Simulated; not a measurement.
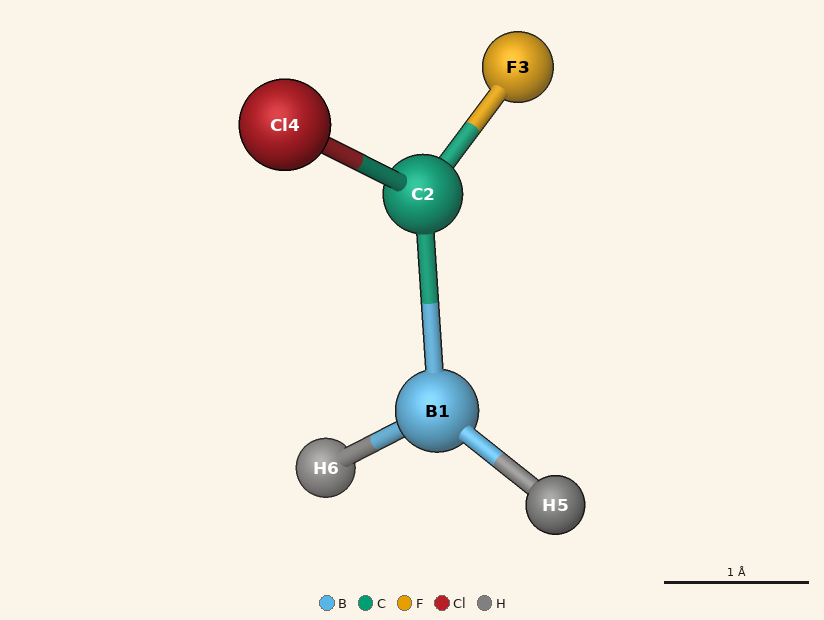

The species has charge +1 and is a spin singlet. The geometry was computed by an optimisation with PBE0-D4/def2-TZVP. No frequency run is at hand to confirm it as a minimum.

How are the neighbours of atom 1 arranged?

B1 has 3 neighbours (C2 at 1.56, H5 at 1.19, H6 at 1.19 Å); the arrangement is trigonal planar.

What is the geometry at C2?

C2 has 3 neighbours (B1 at 1.56, F3 at 1.26, Cl4 at 1.63 Å); the arrangement is trigonal planar.

Time and hardware: the PBE0-D4/def2-TZVP relaxation behind this (6 atoms in its input) took 29 s on 2 threads of Arm Neoverse V1. The host was shared, and the program was a development build.
